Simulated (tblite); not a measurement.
**Geometry relaxation of C₅H₁₆GaNO (part 1 of 2)**

C₅H₁₆GaNO, SMILES CC[C@H](COC)[GaH2-][NH3+], computed with GFN2-xTB geometry optimisation, gas phase (tblite 0.8.0).

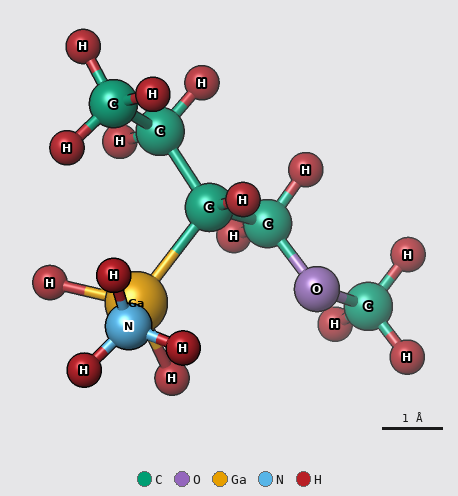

The structure as given in the input (ball-and-stick view, seen at a tilt). Sticks mark near contacts.

Input
```
{"job": {"xc": "GFN2-xTB", "basis": "xTB", "kind": "relax"}, "charge": 0, "multiplicity": 1}
C     -1.084700     2.542200     0.600000
C      0.135000     1.868000    -0.002800
C      0.171900     0.343500     0.283000
C      1.530200    -0.238800    -0.087700
O      1.570000    -1.607800     0.310000
C      2.801700    -2.165300    -0.085500
Ga    -1.292600    -0.610100    -0.761600
N     -2.722300    -1.037300     0.431800
H     -2.015400     2.179200     0.111800
H     -1.026700     3.640400     0.444800
H     -1.157900     2.349600     1.691200
H      1.033700     2.333200     0.463900
H      0.170000     2.054300    -1.077900
H     -0.018200     0.167000     1.359000
H      1.690200    -0.124500    -1.174500
H      2.318000     0.322300     0.477500
H      3.658700    -1.640200     0.413200
H      2.829600    -3.231000     0.240300
H      2.927000    -2.144500    -1.182900
H     -1.833100     0.342800    -1.928300
H     -0.712600    -1.961700    -1.398600
H     -3.014600    -0.188500     0.963100
H     -2.416600    -1.772500     1.112500
H     -3.553200    -1.400400    -0.118800
```

The first line tells a small driver script what to run in tblite; the rest is the geometry in Å.

Launch command:
```bash
OMP_NUM_THREADS=1 python <driver script> task.json out
```

What the program printed
```
step      E/eV     max force
  0    -734.67782    2.794
  1    -734.92896    1.986
  2    -735.06046    1.053
  3    -735.11301    0.572
  4    -735.15569    0.516
  5    -735.17613    0.451
  6    -735.19322    0.314
  7    -735.20538    0.328
  8    -735.21551    0.266
  9    -735.22346    0.183
 10    -735.23179    0.223
 11    -735.24000    0.257
 12    -735.24691    0.238
 13    -735.25248    0.176
 14    -735.25760    0.176
 15    -735.26272    0.162
 16    -735.26786    0.182
 17    -735.27291    0.166
 18    -735.27769    0.159
 19    -735.28248    0.172
 20    -735.28772    0.194
 21    -735.29405    0.226
 22    -735.30253    0.248
 23    -735.31331    0.277
 24    -735.32424    0.239
 25    -735.33250    0.186
 26    -735.33755    0.180
 27    -735.34194    0.147
 28    -735.34724    0.149
 29    -735.35319    0.154
 30    -735.35775    0.180
 31    -735.36298    0.252
 32    -735.36850    0.211
 33    -735.38190    0.228
 34    -735.38594    0.170
 35    -735.39276    0.193
 36    -735.39632    0.150
 37    -735.40103    0.161
 38    -735.40518    0.138
 39    -735.40876    0.171
 40    -735.41314    0.185
 41    -735.41834    0.194
 42    -735.42342    0.159
 43    -735.42694    0.146
 44    -735.43037    0.197
 45    -735.43441    0.183
 46    -735.44279    0.173
 47    -735.44831    0.196
 48    -735.45578    0.190
 49    -735.46294    0.195
 50    -735.47070    0.248
 51    -735.48029    0.239
 52    -735.49201    0.300
 53    -735.50607    0.203
 54    -735.51377    0.200
 55    -735.52356    0.232
 56    -735.53320    0.263
 57    -735.54172    0.190
 58    -735.55403    0.230
 59    -735.56094    0.238
 60    -735.57095    0.226
 61    -735.57543    0.121
 62    -735.57959    0.109
 63    -735.58346    0.100
 64    -735.58737    0.158
 65    -735.59175    0.196
 66    -735.59720    0.189
 67    -735.60248    0.166
 68    -735.60654    0.116
 69    -735.60946    0.117
 70    -735.61193    0.130
 71    -735.61464    0.107
 72    -735.61857    0.121
 73    -735.62182    0.138
 74    -735.62631    0.161
 75    -735.63116    0.138
 76    -735.63681    0.188
 77    -735.64249    0.178
 78    -735.64911    0.179
 79    -735.65575    0.188
 80    -735.66308    0.181
 81    -735.66993    0.182
 82    -735.67621    0.160
 83    -735.68059    0.175
 84    -735.68549    0.157
 85    -735.68918    0.156
 86    -735.69272    0.115
 87    -735.69723    0.140
 88    -735.70209    0.153
 89    -735.70620    0.161
 90    -735.70940    0.116
 91    -735.71220    0.120
 92    -735.71493    0.105
 93    -735.71736    0.119
 94    -735.71968    0.125
 95    -735.72165    0.088
 96    -735.72344    0.071
 97    -735.72517    0.094
 98    -735.72706    0.102
 99    -735.72916    0.106
100    -735.73128    0.104
101    -735.73367    0.109
102    -735.73649    0.117
103    -735.73930    0.105
104    -735.74167    0.111
105    -735.74334    0.125
106    -735.74529    0.116
107    -735.74728    0.075
108    -735.74894    0.076
109    -735.74975    0.071
110    -735.75065    0.075
111    -735.75170    0.068
112    -735.75287    0.056
113    -735.75383    0.063
114    -735.75464    0.075
115    -735.75553    0.082
116    -735.75662    0.072
117    -735.75767    0.061
118    -735.75846    0.061
119    -735.75902    0.062
120    -735.75954    0.055
121    -735.76003    0.043
122    -735.76039    0.034
123    -735.76039    0.034
124    -735.76052    0.031
125    -735.76088    0.034
126    -735.76102    0.042
127    -735.76142    0.043
128    -735.76177    0.050
129    -735.76229    0.053
130    -735.76286    0.058
131    -735.76349    0.072
132    -735.76403    0.052
133    -735.76446    0.045
134    -735.76485    0.049
135    -735.76526    0.077
136    -735.76568    0.076
137    -735.76602    0.044
138    -735.76631    0.036
139    -735.76661    0.047
140    -735.76699    0.069
141    -735.76742    0.062
142    -735.76780    0.049
143    -735.76812    0.046
144    -735.76848    0.066
145    -735.76894    0.087
146    -735.76944    0.071
147    -735.76982    0.033
148    -735.77006    0.029
149    -735.77027    0.051
150    -735.77053    0.059
151    -735.77079    0.045
152    -735.77100    0.029
153    -735.77117    0.029
154    -735.77137    0.036
155    -735.77161    0.040
156    -735.77186    0.032
157    -735.77209    0.026
158    -735.77227    0.029
159    -735.77242    0.033
160    -735.77256    0.025
161    -735.77268    0.025
162    -735.77279    0.029
163    -735.77292    0.033
164    -735.77308    0.035
165    -735.77324    0.027
166    -735.77336    0.025
167    -735.77348    0.024
168    -735.77363    0.035
169    -735.77382    0.042
170    -735.77399    0.030
171    -735.77411    0.022
172    -735.77420    0.021
173    -735.77429    0.024
174    -735.77438    0.022
175    -735.77446    0.015
176    -735.77452    0.019
177    -735.77457    0.020
178    -735.77462    0.021
179    -735.77466    0.014
180    -735.77471    0.012
181    -735.77475    0.016
182    -735.77479    0.020
183    -735.77483    0.016
184    -735.77487    0.015
185    -735.77491    0.016
186    -735.77494    0.016
187    -735.77498    0.016
188    -735.77502    0.012
189    -735.77507    0.015
190    -735.77513    0.023
191    -735.77520    0.022
192    -735.77526    0.016
193    -735.77530    0.013
194    -735.77535    0.019
195    -735.77540    0.025
196    -735.77545    0.022
197    -735.77550    0.013
198    -735.77553    0.015
199    -735.77557    0.021
200    -735.77562    0.023
201    -735.77565    0.017
202    -735.77567    0.008
203    -735.77568    0.010
204    -735.77569    0.011
205    -735.77570    0.011
206    -735.77572    0.008
207    -735.77572    0.007
208    -735.77573    0.008
209    -735.77574    0.006
210    -735.77575    0.007
211    -735.77575    0.007
212    -735.77576    0.009
213    -735.77577    0.008
214    -735.77578    0.010
215    -735.77579    0.007
216    -735.77580    0.009
217    -735.77581    0.010
218    -735.77582    0.006
219    -735.77583    0.006
220    -735.77583    0.005
221    -735.77584    0.006
222    -735.77584    0.008
223    -735.77585    0.007
224    -735.77585    0.005
225    -735.77586    0.006
226    -735.77586    0.005
227    -735.77587    0.005
228    -735.77587    0.005
229    -735.77588    0.005
230    -735.77588    0.005
231    -735.77589    0.004
232    -735.77589    0.004
```

Trajectory as extended XYZ (Å, eV, eV/Å), 12 frames, from step=0 to step=232
```
24
Properties=species:S:1:pos:R:3:forces:R:3 step=0 energy=-734.67782
C    -1.0847    2.5422    0.6000   -0.5530   0.3220   0.1440
C     0.1350    1.8680   -0.0028    0.7290  -0.1440   0.8900
C     0.1719    0.3435    0.2830   -0.9390   0.2240  -0.1830
C     1.5302   -0.2388   -0.0877   -0.0980   0.2350   0.8710
O     1.5700   -1.6078    0.3100    0.3990   0.5250  -0.6210
C     2.8017   -2.1653   -0.0855    0.2720  -0.6920   0.4510
Ga   -1.2926   -0.6101   -0.7616    2.1630   0.1320  -1.7630
N    -2.7223   -1.0373    0.4318   -1.8070  -0.6960   0.8580
H    -2.0154    2.1792    0.1118    0.4470   0.1120   0.2030
H    -1.0267    3.6404    0.4448   -0.0940  -0.6580   0.1220
H    -1.1579    2.3496    1.6912    0.0780   0.0980  -0.6260
H     1.0337    2.3332    0.4639   -0.2870  -0.1220  -0.3330
H     0.1700    2.0543   -1.0779    0.0000  -0.0780  -0.0110
H    -0.0182    0.1670    1.3590    0.5230   0.2800   0.0360
H     1.6902   -0.1245   -1.1745    0.0960  -0.1190   0.1830
H     2.3180    0.3223    0.4775   -0.0310  -0.2640  -0.4140
H     3.6587   -1.6402    0.4132   -0.5230  -0.2250  -0.4160
H     2.8296   -3.2310    0.2403   -0.1710   0.6790  -0.1450
H     2.9270   -2.1445   -1.1829    0.0070   0.1350   0.3130
H    -1.8331    0.3428   -1.9283   -0.2200  -0.3070   0.2810
H    -0.7126   -1.9617   -1.3986   -0.6040   0.2390   0.1550
H    -3.0146   -0.1885    0.9631    0.0900  -0.7010  -0.3160
H    -2.4166   -1.7725    1.1125   -0.3800   0.6310  -0.5470
H    -3.5532   -1.4004   -0.1188    0.9020   0.3950   0.8700
24
Properties=species:S:1:pos:R:3:forces:R:3 step=21 energy=-735.29405
C    -1.0975    2.5334    0.5921   -0.0620   0.0380   0.0230
C     0.1857    1.9356    0.0447    0.0130  -0.0350   0.0280
C     0.2326    0.4296    0.3023    0.0740  -0.0520  -0.0380
C     1.5975   -0.1211   -0.0863    0.0560  -0.1020   0.0600
O     1.5137   -1.5132    0.1309   -0.1100  -0.0640   0.0000
C     2.7204   -2.1905   -0.1112   -0.0690   0.0440  -0.0070
Ga   -1.0426   -0.6765   -0.8447   -0.0940   0.1130  -0.1620
N    -2.7589   -1.0883    0.4385   -0.1150  -0.0360   0.1520
H    -1.9518    2.0758    0.0909   -0.0360  -0.0350  -0.0390
H    -1.1291    3.6062    0.4265   -0.0250   0.0710  -0.0260
H    -1.1746    2.3498    1.6615   -0.0200  -0.0090   0.0550
H     1.0530    2.4172    0.5131   -0.0310   0.0460  -0.0190
H     0.2377    2.1198   -1.0344    0.0120  -0.0020   0.0160
H     0.1308    0.2478    1.3843    0.0080   0.0800  -0.0340
H     1.8196    0.0831   -1.1495    0.0140   0.0590   0.0420
H     2.4123    0.3076    0.5233    0.0470  -0.0120  -0.0020
H     3.5443   -1.7048    0.4254    0.0320  -0.0220   0.0300
H     2.6079   -3.2126    0.2519   -0.0520   0.0600  -0.0870
H     2.9501   -2.1900   -1.1818    0.0790  -0.0790  -0.0470
H    -1.8312    0.1886   -1.9035    0.0140   0.0670   0.0110
H    -0.9319   -2.0978   -1.4248    0.1150  -0.1730   0.0880
H    -3.0342   -0.2477    0.9430    0.0240   0.0440   0.0190
H    -2.4773   -1.7861    1.1245    0.0500  -0.0160   0.0410
H    -3.5884   -1.4461   -0.0332    0.0770   0.0150  -0.1050
24
Properties=species:S:1:pos:R:3:forces:R:3 step=42 energy=-735.42342
C    -1.1928    2.4907    0.5184   -0.0520   0.0050  -0.0100
C     0.1853    2.0329    0.0561   -0.0770   0.0720  -0.0010
C     0.3516    0.5369    0.3216   -0.0680   0.0520  -0.0130
C     1.7206    0.0023   -0.0750    0.0420  -0.0330   0.0250
O     1.4519   -1.3643   -0.3583    0.0820  -0.0600  -0.0100
C     2.5379   -2.2599   -0.2931    0.0710  -0.0550   0.0220
Ga   -0.8640   -0.7448   -0.7605    0.0440   0.0420   0.0700
N    -2.6587   -1.0209    0.5756   -0.0200   0.0150  -0.0070
H    -1.9559    1.9088   -0.0054    0.0380  -0.0250  -0.0020
H    -1.3601    3.5451    0.3019    0.0590  -0.0240   0.0260
H    -1.3051    2.3327    1.5917   -0.0050   0.0170  -0.0450
H     0.9628    2.6134    0.5702   -0.0230  -0.0510   0.0250
H     0.2832    2.2355   -1.0149   -0.0020  -0.0670  -0.0210
H     0.2626    0.3716    1.4074   -0.0760   0.0300  -0.0320
H     2.1309    0.5110   -0.9582   -0.0360   0.0120  -0.0630
H     2.4573    0.0905    0.7341    0.1000  -0.0790   0.0580
H     3.2122   -1.9774    0.5227   -0.0120  -0.0410   0.0310
H     2.1291   -3.2523   -0.0914   -0.0180   0.0810  -0.0540
H     3.1158   -2.3015   -1.2239   -0.0670   0.1380  -0.0410
H    -1.6968   -0.0408   -1.9101    0.0550   0.0390  -0.0100
H    -0.8865   -2.2761   -1.0193   -0.0510  -0.0810   0.0520
H    -3.1263   -0.2589    1.0610    0.0520   0.0260  -0.0190
H    -2.4626   -1.7584    1.2482    0.0000   0.0100  -0.0030
H    -3.3040   -1.3966   -0.1153   -0.0390  -0.0240   0.0190
24
Properties=species:S:1:pos:R:3:forces:R:3 step=63 energy=-735.58346
C    -1.2757    2.4449    0.3959   -0.0060  -0.0170  -0.0350
C     0.1290    1.9648    0.0460   -0.0400  -0.0410   0.0190
C     0.3351    0.5160    0.5066    0.0430  -0.0340  -0.0040
C     1.7076   -0.0308    0.1099    0.0490   0.0110   0.0080
O     1.4230   -1.3511   -0.3580    0.0570   0.0300  -0.0540
C     2.5304   -2.2091   -0.5341   -0.0520   0.0540  -0.0120
Ga   -0.7474   -0.8773   -0.5738   -0.0460  -0.0020   0.0290
N    -2.6642   -0.8540    0.6035    0.0620   0.0350  -0.0410
H    -1.9927    1.8702   -0.1932   -0.0400   0.0020   0.0190
H    -1.4041    3.5023    0.1704    0.0330  -0.0180  -0.0610
H    -1.4889    2.3029    1.4561    0.0630  -0.0380  -0.0270
H     0.8709    2.6402    0.4905    0.0140  -0.0810   0.0260
H     0.2485    2.0008   -1.0431    0.0080   0.0450   0.0480
H     0.2720    0.4919    1.6046   -0.0610  -0.0010  -0.0350
H     2.1592    0.5604   -0.6999    0.0350  -0.0280   0.0370
H     2.4189   -0.0904    0.9434    0.0500   0.0150   0.0270
H     3.0133   -2.4106    0.4312    0.0210   0.0680  -0.0700
H     2.1423   -3.1443   -0.9386   -0.0030   0.0650  -0.0080
H     3.2590   -1.7787   -1.2317   -0.0290  -0.0190   0.0410
H    -1.1568   -0.2874   -1.9728    0.0000  -0.0680   0.0640
H    -0.9503   -2.4232   -0.5164    0.0280  -0.0500  -0.0220
H    -3.0344   -0.0150    1.0382   -0.0580   0.0350  -0.0010
H    -2.4287   -1.5251    1.3301   -0.0480   0.0190   0.0590
H    -3.3776   -1.2776    0.0185   -0.0800   0.0200  -0.0050
```

The GFN2-xTB geometry optimisation behind this (24 atoms in its input) took 3.3 s on one thread of Arm Neoverse N1. The host was shared with other jobs, which can slow a run.
